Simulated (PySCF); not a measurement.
## Electronic structure of C3H6ClOSi (doublet) in real space

Input file:

```
{"job": {"kind": "epr", "basis": "pcH-1"}, "charge": 0, "multiplicity": 2}
O      0.059949    -1.326797    -0.100336
C     -1.160326    -0.707855    -0.319939
C     -0.992108     0.769761    -0.157755
Cl    -2.405126     1.751271    -0.389642
C      0.192348     1.233397     0.144548
Si     1.379091    -0.418709     0.269252
H     -1.515652    -0.944706    -1.332172
H     -1.900862    -1.090923     0.395342
H      0.494913     2.249579     0.297486
H      2.095091     0.172861    -0.892083
H      1.516500    -0.045729     1.702388
H      2.237381    -1.642838     0.356884
```

Command:

```sh
OMP_NUM_THREADS=1 python probes_run.py task.json out
```

Geometry: GFN2-xTB.

Computed with UKS B3LYP, pcH-1 on C Cl H O Si, non-relativistic, mean-field spin-orbit, GIAO (PySCF).

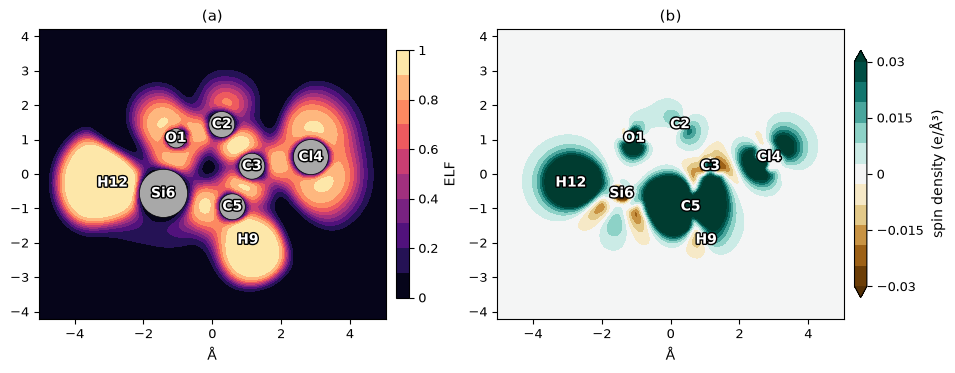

Figure 1. (a) electron localisation function; (b) spin density (α minus β) on the plane of atoms O1, C2 and C3. Grey discs cover the atomic cores in the ELF map.

Q: What does the map show?

A:
- Atoms in the plane: O, C, Cl, Si and H.
- C–C (1.31 Å): the ELF peaks at about 0.90 between the atoms; a short, multiple covalent bond.
- C–O (1.39 Å): the ELF peaks at about 0.90 between the atoms: a shared but strongly polarised pair.
- Si–O (1.64 Å): the ELF peaks at about 0.85 between the atoms (a polar covalent bond).
- C–Cl (1.74 Å): the ELF peaks at about 0.90 between the atoms: a shared electron pair.
- C–Si (2.04 Å): the ELF peaks at about 0.90 between the atoms: a covalent bond.
- The ELF also peaks beside Cl4 and O1, away from the bonds: non-bonding electrons, paired or unpaired.
- The unpaired spin (1 electron) lies mostly on C5 (about 0.3), H12 (about 0.2), Si6 (about 0.2), H10 (about 0.1) and H11 (about 0.1), in electrons by Hirshfeld's partition.

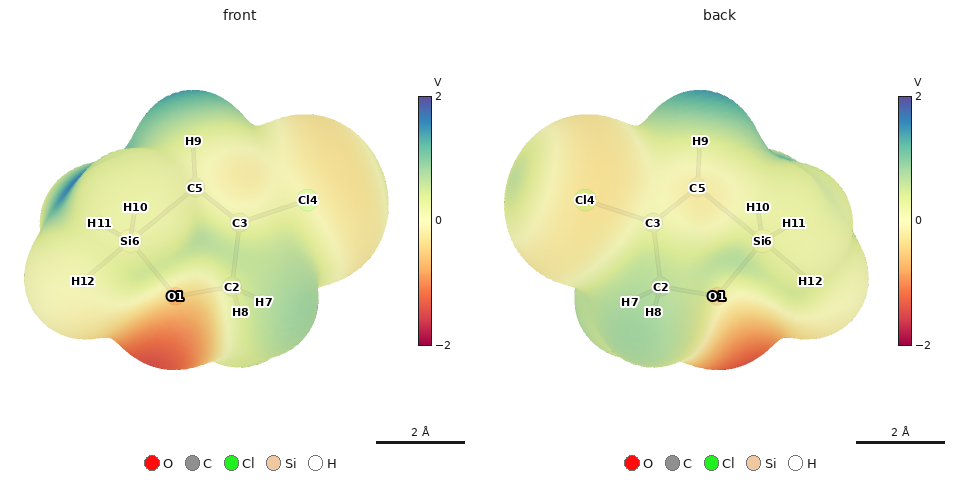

Figure 2. The electrostatic potential painted on the density surface at 0.002 e/bohr³, seen from the front and from behind; red is negative and blue positive.

Q: Which sites attract a positive test charge, and which a negative one?

A: A positive charge is drawn to the negative regions and a negative charge to the positive ones. The most negative region (about −1.4 V) lies over O1, the most positive (about +1.6 V) over Si6. Cl4 shows a σ-hole: about +0.6 V at the tip opposite its bond, against about −0.2 V on its flanks. O1 is a likely acceptor of a hydrogen bond.

Time and hardware: the PySCF run behind this (12 atoms in its input) took 99 s on one thread of Arm Neoverse N1, with a peak memory of 0.88 GiB. The host was shared with other jobs.
